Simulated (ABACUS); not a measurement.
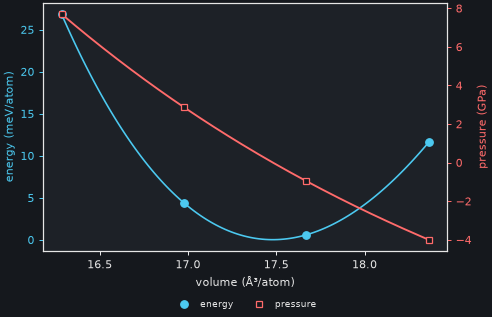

The figure shows the energy and pressure against volume for Ba₂Tl₅V₃O₁₂, space group R-3m (No. 166) (cell built by us, not taken from a database).

The given structure:
```cif
data_structure
_symmetry_space_group_name_H-M 'P 1'
_symmetry_Int_Tables_number 1
_cell_length_a 7.8418
_cell_length_b 7.8418
_cell_length_c 7.8418
_cell_angle_alpha 65.409
_cell_angle_beta 65.409
_cell_angle_gamma 65.409
_cell_volume 381.11
loop_
_atom_site_label
_atom_site_type_symbol
_atom_site_fract_x
_atom_site_fract_y
_atom_site_fract_z
_atom_site_occupancy
Ba1 Ba 0.50000 0.50000 0.50000 1
Ba2 Ba 0.00000 0.00000 0.00000 1
V1 V 0.50000 0.50000 0.00000 1
V2 V 0.00000 0.50000 0.50000 1
V3 V 0.50000 0.00000 0.50000 1
Tl1 Tl 0.00000 0.00000 0.50000 1
Tl2 Tl 0.50000 0.00000 0.00000 1
Tl3 Tl 0.00000 0.50000 0.00000 1
Tl4 Tl 0.74045 0.74045 0.74045 1
Tl5 Tl 0.25955 0.25955 0.25955 1
O1 O 0.71652 0.08089 0.41242 1
O2 O 0.41242 0.71652 0.08089 1
O3 O 0.08089 0.41242 0.71652 1
O4 O 0.58757 0.91911 0.28348 1
O5 O 0.91911 0.28348 0.58757 1
O6 O 0.28348 0.58757 0.91911 1
O7 O 0.28348 0.91911 0.58757 1
O8 O 0.58757 0.28348 0.91911 1
O9 O 0.91911 0.58757 0.28348 1
O10 O 0.41242 0.08089 0.71652 1
O11 O 0.08089 0.71652 0.41242 1
O12 O 0.71652 0.41242 0.08089 1
```

How it was computed, with ABACUS 3.10.1: DFT in plane waves or numerical atomic orbitals with pseudopotentials, collinear spins; energies at scaled volumes of the given cell, shape and fractions fixed, counted from the fit's minimum, third-order Birch-Murnaghan fit. Level: PBE, spin-orbit coupling, collinear spin.

- k mesh: 3×3×3
- occupations: Fermi–Dirac
- smearing width: 0.05 eV
- potentials: PseudoDojo NC FR 0.4 PBE standard
- wave cutoff: 1361 eV
- density cutoff: 5442 eV
- program settings: basis DZP

Tabulate the plotted points.

```tsv
volume (Å³/atom)	energy (meV/atom)	pressure (GPa)
16.28	26.84	7.70
16.98	4.38	2.87
17.67	0.58	-0.96
18.36	11.57	-4.00
```

Caveats: home made orbitals; shape and atomic fractions are frozen while scaling, which makes layered, chain and framework solids too stiff.

Cost: 4 of the runs behind this (PBE equation of state with spin-orbit coupling; inputs of 22 atoms) took 3.9 to 6 min of wall time each, on 8 MPI ranks of Intel Xeon Platinum 8259CL (Skylake/Cascade Lake). The hosts were shared with other jobs, which can slow a run.
